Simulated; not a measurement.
CH4AlFO2 (SMILES [OH][AlH][O]CF)

Input file:

```
crystal:
  periodic: [false, false, false]
  atoms:
    - { symbol: O, position_ang: [-0.1216, 1.4916, 1.9637] }
    - { symbol: Al, position_ang: [0.7543, 0.2346, 1.048] }
    - { symbol: O, position_ang: [-0.1876, -1.1621, 0.232] }
    - { symbol: C, position_ang: [-0.4318, -0.7993, -1.0706] }
    - { symbol: F, position_ang: [-1.1823, -1.8723, -1.6632] }
    - { symbol: H, position_ang: [-0.3789, 2.231, 1.2604] }
    - { symbol: H, position_ang: [2.3745, 0.329, 0.9338] }
    - { symbol: H, position_ang: [0.4384, -0.5911, -1.6884] }
    - { symbol: H, position_ang: [-1.1766, 0.0923, -1.0328] }
basis:
  gaussian: { orbitals: "6-31G*" }
hamiltonian:
  xc: pbe
  dispersion: d4
relax:
  f_tol: 0.015
  max_steps: 40
output:
  orbitals: {}
```

Command:

```sh
dft run input.yaml --threads 1 --pin off --max-ram 2048MiB --backend cpu --events-out ev --progress --plain --runs-dir out
```

The fields are those of the relaxed geometry.

Method: RKS PBE-D4/6-31G* in the program.

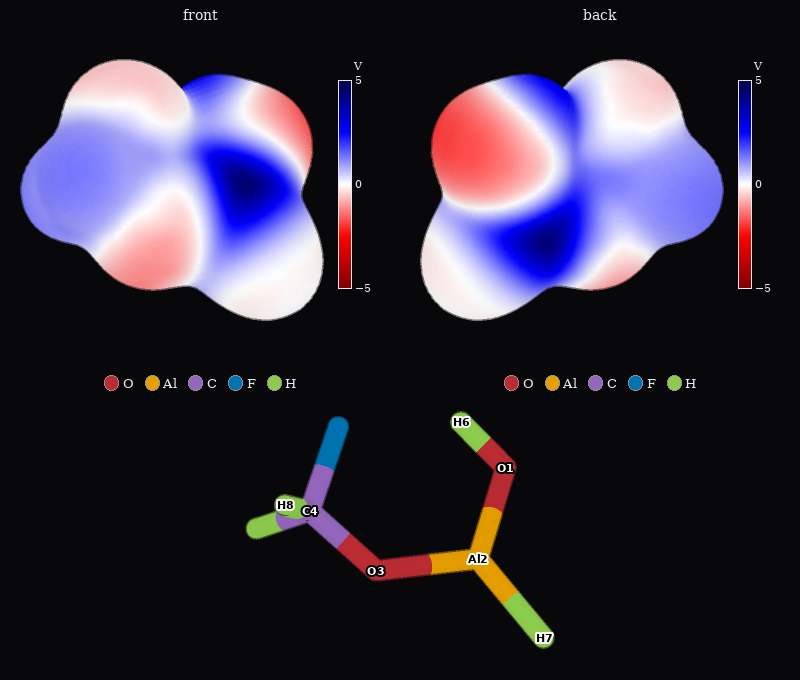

Figure 1. The electrostatic potential painted on the density surface at 0.004 e/bohr³, seen from the front and from behind; red is negative and blue positive. The bare structure is drawn below in the same view.

Question: Describe the electrostatic potential map.

Answer: The most negative region (about −1.9 V) lies over O1, the most positive (about +4.3 V) over Al2. O1 is a likely acceptor of a hydrogen bond.

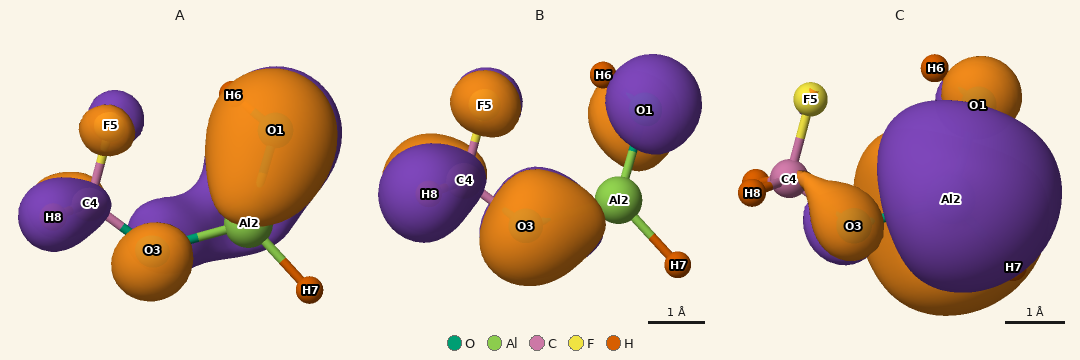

Figure 2. Three frontier orbitals at ±0.08 Å⁻³ᐟ² (orange and purple are the two phases), in no order.

Question: Which picture is the HOMO−1, the HOMO and the LUMO?

Answer: A is the HOMO−1 (−7.27 eV). By Hirshfeld shares it lies mainly on O1 (about 65 %), Al2 (about 15 %) and O3 (about 5 %). B is the HOMO (−6.64 eV). By Hirshfeld shares it lies mainly on O3 (about 40 %), O1 (about 20 %), C4 (about 10 %), H9 (about 5 %), H8 (about 5 %) and F5 (about 5 %). C is the LUMO (−0.95 eV). It lies mainly on Al2 (about 75 %), O1 (about 10 %) and O3 (about 10 %).

Question: What is the HOMO–LUMO gap?

Answer: 5.69 eV between the orbital energies.

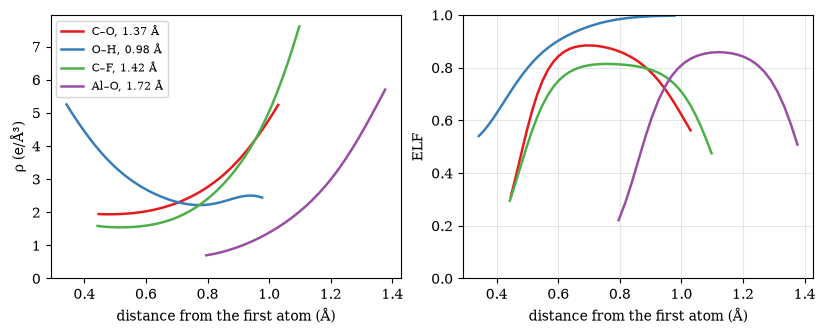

Figure 3. Total electron density and electron localisation function along straight lines between neighbouring atoms. The curves leave out the atomic cores.

Question: What can be read from the curves?

Answer: C–O (1.37 Å): ρ is about 2.2 e/Å³ halfway, with its minimum of 1.9 e/Å³ about 0.5 Å from C; the ELF peaks at about 0.90 between the atoms; a polar covalent bond.
O–H (0.98 Å): the density is about 3.5 e/Å³ at the midpoint; the ELF climbs to about 1 towards the hydrogen, as it does in any bond to H (an ordinary covalent bond to hydrogen).
C–F (1.42 Å): the density is about 1.9 e/Å³ at the midpoint, with its minimum of 1.5 e/Å³ about 0.5 Å from C; the ELF peaks at about 0.80 between the atoms: a polar covalent bond.
Al–O (1.72 Å): ρ at the midpoint is about 0.83 e/Å³; the ELF peaks at about 0.85 in the valence shell of O, 0.6 Å from its nucleus, and is about 0.45 at the midpoint.

Timing: the PBE-D4/6-31G* relaxation behind this (9 atoms in its input) took 97 s of wall time on one thread of Arm Neoverse V1. The host was shared, so the time is rough. The program was a development build.
